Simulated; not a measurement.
# LiF: response at fixed volumes

This session takes LiF and sets out to find the volume at zero pressure and compute its response at set volumes.

Computed with an electronic-structure code (DFT r2SCAN+D3(BJ), scalar-relativistic, plane waves, PAW, unless a step's input says otherwise).

### 1 The structure to begin with

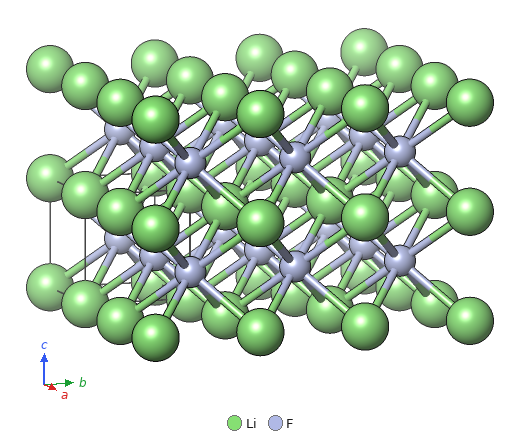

The starting structure, seen slightly off an axis (lithium green, fluorine light blue). 3×3×2 cells are drawn. Atoms on the faces are drawn again on the opposite ones.

Structure file:

```xyz
2
Lattice="2.5340 0.0000 0.0000 0.0000 2.5340 0.0000 0.0000 0.0000 2.5340" Properties=species:S:1:pos:R:3 pbc="T T T"
Li    0.0000    0.0000    0.0000
F     1.2670    1.2670    1.2670
```

This is a trial structure built by rule; it need not be a known or stable form of this composition.

This is a trial structure, the caesium chloride prototype, and another one may lie lower.

### 2 Seeking zero pressure, try 1

File input.yaml:

```yaml
crystal:
  lattice:
    - [2.5339903315, 0.0, 0.0]
    - [0.0, 2.5339903315, 0.0]
    - [0.0, 0.0, 2.5339903315]
  atoms:
    - { symbol: Li, position: [0.0, 0.0, 0.0] }
    - { symbol: F, position: [0.5, 0.5, 0.5] }
basis:
  ecutwfc: 500
kpoints:
  mp_grid: { grid: [6, 6, 6] }
hamiltonian:
  xc: r2scan
  dispersion: d3bj
scf:
  occupations: { method: gaussian, width: 0.05 }
output:
  forces: true
  stress: true
  eigenvalues: true
```

On the command line:

```sh
dft run input.yaml --threads 1 --pin off --max-ram 2560MiB --backend cpu --events-out ev --progress --plain --runs-dir out
```

What it wrote (excerpt; [...] marks lines left out):

```text
[...]
SCF converged after 6 iterations
Free energy (F): -1017.878535 eV
[...]
E sigma→0 (E₀):  -1017.878535 eV
Fermi energy:    6.102875 eV
[...]
--- Forces (eV/Å), atoms counted from 1 ---
  atom   1  Li    -0.00000000    -0.00000000    -0.00000000
  atom   2  F      0.00000000     0.00000000     0.00000000
[...]
--- Stress (GPa, compression-positive) ---
       -3.231232      -0.000000       0.000000
        0.000000      -3.231232      -0.000000
        0.000000       0.000000      -3.231232
  P = ⅓ Tr σ = -3.2312 GPa (-32.312 kbar)
--- Band table (eV; the first three rows and the last of 20) ---
  k-point 0: bands = ["-42.1508", "-20.3250", "1.0323", "1.0323", "1.0323", "10.4636", "21.9654", "21.9654", "24.5337"]
[...]
```

Wall time 4 s (1 thread of Intel Xeon at 2.50GHz (Skylake/Cascade Lake), shared host); peak memory 0.3 GiB.

### 3 Coarse point 2 of the search for the rest volume

Changes to input.yaml since step 2:

```diff
@@ -2,5 +2,5 @@
   lattice:
-    - [2.5339903315, 0.0, 0.0]
-    - [0.0, 2.5339903315, 0.0]
-    - [0.0, 0.0, 2.5339903315]
+    - [2.5110388787, 0.0, 0.0]
+    - [0.0, 2.5110388787, 0.0]
+    - [0.0, 0.0, 2.5110388787]
   atoms:
```

On the command line:

```sh
dft run input.yaml --threads 1 --pin off --max-ram 2560MiB --backend cpu --events-out ev --progress --plain --runs-dir out
```

What it wrote (excerpt; [...] marks lines left out):

```text
[...]
SCF converged after 6 iterations
Free energy (F): -1017.884810 eV
[...]
E sigma→0 (E₀):  -1017.884810 eV
Fermi energy:    6.481048 eV
[...]
--- Forces (eV/Å), atoms counted from 1 ---
  atom   1  Li    -0.00000000     0.00000000     0.00000000
  atom   2  F      0.00000000     0.00000000    -0.00000000
[...]
--- Stress (GPa, compression-positive) ---
       -1.285915       0.000000       0.000000
        0.000000      -1.285915       0.000000
        0.000000       0.000000      -1.285915
  P = ⅓ Tr σ = -1.2859 GPa (-12.859 kbar)
--- Band table (eV; the first three rows and the last of 20) ---
  k-point 0: bands = ["-41.8686", "-20.1909", "1.2574", "1.2574", "1.2574", "10.9649", "22.3975", "22.3975", "25.1197"]
[...]
```

It took 3.5 s on 1 thread of Intel Xeon at 2.50GHz (Skylake/Cascade Lake), shared host; peak memory 0.3 GiB.

### 4 Coarse point 3 of the search for the rest volume

Changes to input.yaml since step 3:

```diff
@@ -2,5 +2,5 @@
   lattice:
-    - [2.5110388787, 0.0, 0.0]
-    - [0.0, 2.5110388787, 0.0]
-    - [0.0, 0.0, 2.5110388787]
+    - [2.4973809497, 0.0, 0.0]
+    - [0.0, 2.4973809497, 0.0]
+    - [0.0, 0.0, 2.4973809497]
   atoms:
```

On the command line:

```sh
dft run input.yaml --threads 1 --pin off --max-ram 2560MiB --backend cpu --events-out ev --progress --plain --runs-dir out
```

What it wrote (excerpt; [...] marks lines left out):

```text
[...]
SCF converged after 6 iterations
Free energy (F): -1017.885867 eV
[...]
E sigma→0 (E₀):  -1017.885867 eV
Fermi energy:    6.713897 eV
[...]
--- Forces (eV/Å), atoms counted from 1 ---
  atom   1  Li    -0.00000000    -0.00000000    -0.00000000
  atom   2  F      0.00000000    -0.00000000    -0.00000000
[...]
--- Stress (GPa, compression-positive) ---
        0.000136       0.000000       0.000000
        0.000000       0.000136      -0.000000
       -0.000000       0.000000       0.000136
  P = ⅓ Tr σ = 0.0001 GPa (0.001 kbar)
--- Band table (eV; the first three rows and the last of 20) ---
  k-point 0: bands = ["-41.6976", "-20.1086", "1.3960", "1.3960", "1.3960", "11.2734", "22.6603", "22.6603", "25.4771"]
[...]
```

Run time: 4.8 s. Hardware: 1 thread of Intel Xeon at 2.50GHz (Skylake/Cascade Lake), shared host; peak memory 0.3 GiB.

Symmetry fixes shape and atoms, so only the volume is sought, on a coarse mesh:

```tsv
try	volume (Å³/atom)	pressure (GPa)
1	8.136	-3.23
2	7.916	-1.29
3	7.788	0.00
```

### 5 Single point at 1.000 V0

File input.yaml:

```yaml
crystal:
  lattice:
    - [2.4974, 0.0, 0.0]
    - [0.0, 2.4974, 0.0]
    - [0.0, 0.0, 2.4974]
  atoms:
    - { symbol: Li, position: [0.0, 0.0, 0.0] }
    - { symbol: F, position: [0.5, 0.5, 0.5] }
basis:
  ecutwfc: 500
kpoints:
  mp_grid: { grid: [10, 10, 10] }
hamiltonian:
  xc: r2scan
  dispersion: d3bj
scf:
  occupations: { method: gaussian, width: 0.02 }
output:
  forces: true
  stress: true
  eigenvalues: true
```

On the command line:

```sh
dft run input.yaml --threads 1 --pin off --max-ram 2560MiB --backend cpu --events-out ev --progress --plain --runs-dir out
```

What it wrote (excerpt; [...] marks lines left out):

```text
Warning: the engine holds no damping parameters fitted to this dispersion correction and functional, so the run takes those fitted to r2scan beside the three-body term, which d3bj leaves out (hamiltonian.dispersion, under Limitations)
Warning: RAYON_NUM_THREADS=1 ignored (pool sized by the plan → 1); use --threads N
[...]
Pseudopotentials: kind: paw
Pseudopotential: Li, paw, valence charge 3, recommended cutoff 500 eV (meta_gga), Li.paw
Pseudopotential: F, paw, valence charge 7, recommended cutoff 500 eV (meta_gga), F.paw
Functional definition: r2SCAN
[...]
Crystal: 2 atoms, lattice volume = 15.576 Å³
Basis set: ecut = 500 eV, 389 PW (Γ), exchange–correlation on 80×80×80 points (64 copies of the dense FFT grid, shifted against one another)
Bands: 9, of which v1, the nominal top of the filled ones, is band 5 counted from 1 (4 counted from 0)
Symmetry: 48 space group operations
Space group: Pm-3m (ITA 221), of the structure as read, at distance tolerance 2.5e-5 Å
k-points: 56 of 1000
[...]
SCF iter   1: F=—  HF=-1017.837758 eV  |F-HF|=—  |Δ(HF+E_count)|=         —  Δρ=7.82e-3  dr2=8.30e-3  dr2_τ=3.40e-2  ethr=1.77e-3  ⟨swp⟩=5.8  Hψ=3206  notcnv=0
[...]
SCF iter   6: F=-1017.885976 eV  HF=-1017.885976 eV  |F-HF|=2.85e-9  |Δ(HF+E_count)|=   2.19e-8  Δρ=7.16e-6  dr2=4.58e-9  dr2_τ=2.72e-10  ethr=3.31e-10  ⟨swp⟩=2.0  Hψ=1545  notcnv=0
[...]
SCF converged after 6 iterations
Free energy (F): -1017.885976 eV
[...]
E sigma→0 (E₀):  -1017.885976 eV
Fermi energy:    6.713258 eV
[...]
--- Forces (eV/Å), atoms counted from 1 ---
  atom   1  Li    -0.00000000     0.00000000     0.00000000
  atom   2  F      0.00000000    -0.00000000     0.00000000
[...]
--- Stress (GPa, compression-positive) ---
       -0.003902       0.000000       0.000000
       -0.000000      -0.003902       0.000000
        0.000000       0.000000      -0.003902
  P = ⅓ Tr σ = -0.0039 GPa (-0.039 kbar)
--- Band table (eV; the first three rows and the last of 56) ---
  k-point 0: bands = ["-41.6977", "-20.1090", "1.3956", "1.3956", "1.3956", "11.2729", "22.6599", "22.6599", "25.4766"]
[...]
```

Wall time 6.1 s (1 thread of Intel Xeon at 2.50GHz (Skylake/Cascade Lake), shared host); peak memory 0.32 GiB.

### 6 Changing settings: xc_grid 4, occupations.method cold, occupations.width 0.05, chi_scale 0.0

Changes to input.yaml since step 5:

```diff
@@ -10,2 +10,3 @@
   ecutwfc: 500
+  xc_grid: 4
 kpoints:
@@ -16,6 +17,7 @@
 scf:
-  occupations: { method: gaussian, width: 0.02 }
+  occupations: { method: cold, width: 0.05 }
+  initial_density: { chi_scale: 0.0 }
 output:
   forces: true
+  eigenvalues: true
   stress: true
-  eigenvalues: true
```

On the command line:

```sh
dft run input.yaml --threads 1 --pin off --max-ram 2560MiB --backend cpu --events-out ev --progress --plain --runs-dir out
```

What it wrote (excerpt; [...] marks lines left out):

```text
Warning: the engine holds no damping parameters fitted to this dispersion correction and functional, so the run takes those fitted to r2scan beside the three-body term, which d3bj leaves out (hamiltonian.dispersion, under Limitations)
Warning: RAYON_NUM_THREADS=1 ignored (pool sized by the plan → 1); use --threads N
[...]
[... 4 set-up lines as earlier in the session ...]
[...]
Crystal: 2 atoms, lattice volume = 15.576 Å³
Basis set: ecut = 500 eV, 389 PW (Γ), exchange–correlation on 80×80×80 points (64 copies of the dense FFT grid, shifted against one another)
Bands: 9, of which v1, the nominal top of the filled ones, is band 5 counted from 1 (4 counted from 0)
[... 2 set-up lines as earlier in the session ...]
k-points: 56 of 1000
[...]
SCF converged after 7 iterations
Stability not checked: this state was not tested for a lower state beside it, because cold or Methfessel-Paxton smearing, or corrected tetrahedra, fill the levels in a way that the test cannot read (fill_not_monotonic; see scf.lower_state_search)
Free energy (F): -1017.885976 eV
[...]
E sigma→0 (E₀):  -1017.885976 eV
Fermi energy:    6.748636 eV
Step filling:    the computed levels leave a gap of 9.1192 eV = 182.4 smearing widths at the electron count; against every level under it full and every level over it empty, smearing changes F+E_penalty+E_count by +0.00e0 meV and its σ→0 estimate by +0.00e0 meV
[...]
--- Forces (eV/Å), atoms counted from 1 ---
  atom   1  Li    -0.00000000     0.00000000     0.00000000
  atom   2  F      0.00000000     0.00000000     0.00000000
[...]
--- Stress (GPa, compression-positive) ---
       -0.003376       0.000000       0.000000
        0.000000      -0.003376       0.000000
        0.000000       0.000000      -0.003376
  P = ⅓ Tr σ = -0.0034 GPa (-0.034 kbar)
--- Band table (eV; the first three rows and the last of 56) ---
  k-point 0: bands = ["-41.6977", "-20.1089", "1.3957", "1.3957", "1.3957", "11.2729", "22.6598", "22.6598", "25.4766"]
[...]
```

Run time: 7.3 s. Hardware: 1 thread of Intel Xeon at 2.50GHz (Skylake/Cascade Lake), shared host; peak memory 0.3 GiB.

```tsv
run	ending	energy change	pressure (GPa)	gap (eV)	force (eV/Å)	cycles	time
step 5	converged	0	0.0	9.12	0.00	6	6.1 s
variant	converged	0.0 meV/atom (σ→0)	0.0	9.12	0.00	7	7.3 s
```

The changed input (smearing and start) leaves the energy the same to the digits printed. Cost: 7 SCF cycles against 6.

### 7 Phonons at Γ at 1.000 V0

Changes to input.yaml since step 5:

```diff
@@ -16,6 +16,9 @@
 scf:
-  occupations: { method: gaussian, width: 0.02 }
+  occupations: { method: fixed }
 output:
-  forces: true
-  stress: true
   eigenvalues: true
+phonons:
+  method: dfpt
+  dielectric: true
+  rigid_motions: translations
+  eigenvectors: true
```

On the command line:

```sh
dft run input.yaml --threads 1 --pin off --max-ram 2560MiB --backend cpu --events-out ev --progress --plain --runs-dir out
```

What it wrote (excerpt; [...] marks lines left out):

```text
Warning: the engine holds no damping parameters fitted to this dispersion correction and functional, so the run takes those fitted to r2scan beside the three-body term, which d3bj leaves out (hamiltonian.dispersion, under Limitations)
Warning: RAYON_NUM_THREADS=1 ignored (pool sized by the plan → 1); use --threads N
[...]
[... 4 set-up lines as earlier in the session ...]
[...]
Crystal: 2 atoms, lattice volume = 15.576 Å³
Basis set: ecut = 500 eV, 389 PW (Γ), exchange–correlation on 200×200×200 points (1000 copies of the dense FFT grid, shifted against one another)
Bands: 9, of which v1, the nominal top of the filled ones, is band 5 counted from 1 (4 counted from 0)
[... 1 set-up line as earlier in the session ...]
k-points: 126 of 1000 (irreducible under 8 space group operations, time reversal used)
[...]
  Born effective charges Z* (e; rows j = field, columns β = displacement):
    site 0:
         1.09381    0.00000   -0.00000
        -0.00000    1.09381    0.00000
         0.00000    0.00000    1.09381
    site 1:
        -1.09381   -0.00000    0.00000
         0.00000   -1.09381    0.00000
        -0.00000    0.00000   -1.09381
  Z* charge neutrality: 3.154e-6 e pre-enforcement
  k-mesh period / interband length: 25.0 Å / 0.81 Å = 30.74 at k = (0.0000, 0.0000, 0.0000), direct gap 9.877 eV — 14 or more, which is no proof of convergence
  optical modes at Γ without the LO–TO term, one row a degenerate level:
      ω (cm⁻¹)  modes    IR ((D/Å)²/amu)
        -64.08      3            16.2905
  optical modes at Γ + LO–TO along q̂ = [1.0000, 0.0000, 0.0000]:
      ω (cm⁻¹)  modes    IR ((D/Å)²/amu)
        -64.08      2            10.8603
        596.06      1             5.4302
  optical modes at Γ + LO–TO along q̂ = [0.0000, 1.0000, 0.0000]:
      ω (cm⁻¹)  modes    IR ((D/Å)²/amu)
        -64.08      2            10.8603
        596.06      1             5.4302
  optical modes at Γ + LO–TO along q̂ = [0.0000, 0.0000, 1.0000]:
      ω (cm⁻¹)  modes    IR ((D/Å)²/amu)
        -64.08      2            10.8603
        596.06      1             5.4302
```

Wall time 86 s (1 thread of Intel Xeon at 2.50GHz (Skylake/Cascade Lake), shared host); peak memory 1.9 GiB.

Optical levels at the zone centre, without the three acoustic modes and without the macroscopic field of LO modes (i: imaginary):

```tsv
cm⁻¹	meV	modes	IR intensity ((D/Å)²/amu)
64i	7.9i	3	16.29
```

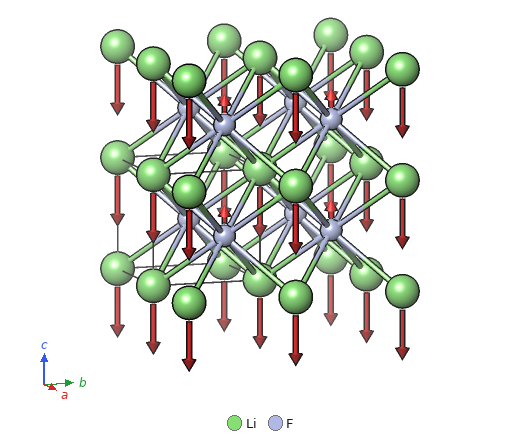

Displacements in the most unstable mode (64i cm⁻¹), as red arrows in proportion to each atom's move. It is one member of a degenerate level, so its direction within the level is arbitrary.

Diagonal Born charges in e, distinct sites:

```tsv
atom	Z*xx	Z*yy	Z*zz	mean
Li1	1.09	1.09	1.09	1.09
F2	-1.09	-1.09	-1.09	-1.09
```

### 8 Elastic constants at 1.000 V0

Changes to input.yaml since step 7:

```diff
@@ -18,7 +18,7 @@
 output:
+  forces: true
+  stress: true
   eigenvalues: true
-phonons:
-  method: dfpt
-  dielectric: true
-  rigid_motions: translations
-  eigenvectors: true
+elastic:
+  mode: relaxed_ion
+  stencil: two_point
```

On the command line:

```sh
dft run input.yaml --threads 1 --pin off --max-ram 2560MiB --backend cpu --events-out ev --progress --plain --runs-dir out
```

What it wrote (excerpt; [...] marks lines left out):

```text
Warning: the engine holds no damping parameters fitted to this dispersion correction and functional, so the run takes those fitted to r2scan beside the three-body term, which d3bj leaves out (hamiltonian.dispersion, under Limitations)
Warning: RAYON_NUM_THREADS=1 ignored (pool sized by the plan → 1); use --threads N
[...]
[... 4 set-up lines as earlier in the session ...]
[...]
Crystal: 2 atoms, lattice volume = 15.576 Å³
Basis set: ecut = 500 eV, 389 PW (Γ), exchange–correlation on 80×80×80 points (64 copies of the dense FFT grid, shifted against one another)
Bands: 9, of which v1, the nominal top of the filled ones, is band 5 counted from 1 (4 counted from 0)
[... 2 set-up lines as earlier in the session ...]
k-points: 56 of 1000
[...]
  moduli (Voigt/Reuss/Hill, GPa): K = 81.37/81.37/81.37   G = 47.77/-58.41/-5.32   E = -16.31   ν = 0.533
  mechanically stable: NO (min eigenvalue of sym C = -30.71 GPa)
  strain η (Voigt 11):  stress-route row diagonal C_11 = 302.03 GPa, energy-path curvature d²(F+E_count+ΔE)/dδ²/Ω₀ = 302.52 GPa
         δ    σ_11 (GPa)             F (eV)   n_scf  n_hpsi   n_pw
    -2.000e-3      -0.6045       -1017.8859169       7   21510    405   relax 0 steps, max|allowed force component| 3.23e-30 eV/Å
     2.000e-3       0.6036       -1017.8859129       5   17771    405   relax 0 steps, max|allowed force component| 1.57e-29 eV/Å
  strain η (Voigt 23):  stress-route row diagonal C_44 = -30.71 GPa, energy-path curvature d²(F+E_count+ΔE)/dδ²/Ω₀ = -30.37 GPa
         δ    σ_23 (GPa)             F (eV)   n_scf  n_hpsi   n_pw
    -2.000e-3       0.0614       -1017.8859817       7   32038    405   relax 0 steps, max|allowed force component| 2.61e-29 eV/Å
     2.000e-3      -0.0614       -1017.8859817       5   25979    405   relax 0 steps, max|allowed force component| 6.31e-30 eV/Å
```

It took 48 s on 1 thread of Intel Xeon at 2.50GHz (Skylake/Cascade Lake), shared host; peak memory 0.38 GiB.

### 9 Single point at 0.950 V0

File input.yaml:

```yaml
crystal:
  lattice:
    - [2.455, 0.0, 0.0]
    - [0.0, 2.455, 0.0]
    - [0.0, 0.0, 2.455]
  atoms:
    - { symbol: Li, position: [0.0, 0.0, 0.0] }
    - { symbol: F, position: [0.5, 0.5, 0.5] }
basis:
  ecutwfc: 500
kpoints:
  mp_grid: { grid: [10, 10, 10] }
hamiltonian:
  xc: r2scan
  dispersion: d3bj
scf:
  occupations: { method: gaussian, width: 0.02 }
output:
  forces: true
  stress: true
  eigenvalues: true
```

On the command line:

```sh
dft run input.yaml --threads 1 --pin off --max-ram 2560MiB --backend cpu --events-out ev --progress --plain --runs-dir out
```

What it wrote (excerpt; [...] marks lines left out):

```text
Warning: the engine holds no damping parameters fitted to this dispersion correction and functional, so the run takes those fitted to r2scan beside the three-body term, which d3bj leaves out (hamiltonian.dispersion, under Limitations)
Warning: RAYON_NUM_THREADS=1 ignored (pool sized by the plan → 1); use --threads N
[...]
[... 4 set-up lines as earlier in the session ...]
[...]
Crystal: 2 atoms, lattice volume = 14.796 Å³
Basis set: ecut = 500 eV, 389 PW (Γ), exchange–correlation on 72×72×72 points (64 copies of the dense FFT grid, shifted against one another)
Bands: 9, of which v1, the nominal top of the filled ones, is band 5 counted from 1 (4 counted from 0)
[... 2 set-up lines as earlier in the session ...]
k-points: 56 of 1000
[...]
SCF iter   1: F=—  HF=-1017.824549 eV  |F-HF|=—  |Δ(HF+E_count)|=         —  Δρ=8.15e-3  dr2=8.39e-3  dr2_τ=3.72e-2  ethr=1.77e-3  ⟨swp⟩=5.9  Hψ=3222  notcnv=0
[...]
SCF iter   6: F=-1017.875099 eV  HF=-1017.875099 eV  |F-HF|=2.27e-9  |Δ(HF+E_count)|=   1.93e-8  Δρ=6.49e-6  dr2=3.63e-9  dr2_τ=2.15e-10  ethr=2.66e-10  ⟨swp⟩=2.0  Hψ=1538  notcnv=0
[...]
SCF converged after 6 iterations
Free energy (F): -1017.875099 eV
[...]
E sigma→0 (E₀):  -1017.875099 eV
Fermi energy:    7.477467 eV
[...]
--- Forces (eV/Å), atoms counted from 1 ---
  atom   1  Li    -0.00000000     0.00000000     0.00000000
  atom   2  F      0.00000000    -0.00000000     0.00000000
[...]
--- Stress (GPa, compression-positive) ---
        4.671855      -0.000000      -0.000000
       -0.000000       4.671855       0.000000
        0.000000       0.000000       4.671855
  P = ⅓ Tr σ = 4.6719 GPa (46.719 kbar)
--- Band table (eV; the first three rows and the last of 56) ---
  k-point 0: bands = ["-41.1523", "-19.8397", "1.8496", "1.8496", "1.8496", "12.2857", "23.5036", "23.5036", "26.6298"]
[...]
```

Run time: 5.6 s. Hardware: 1 thread of Intel Xeon at 2.50GHz (Skylake/Cascade Lake), shared host; peak memory 0.31 GiB.

(Part 1 of 2 ends here.)
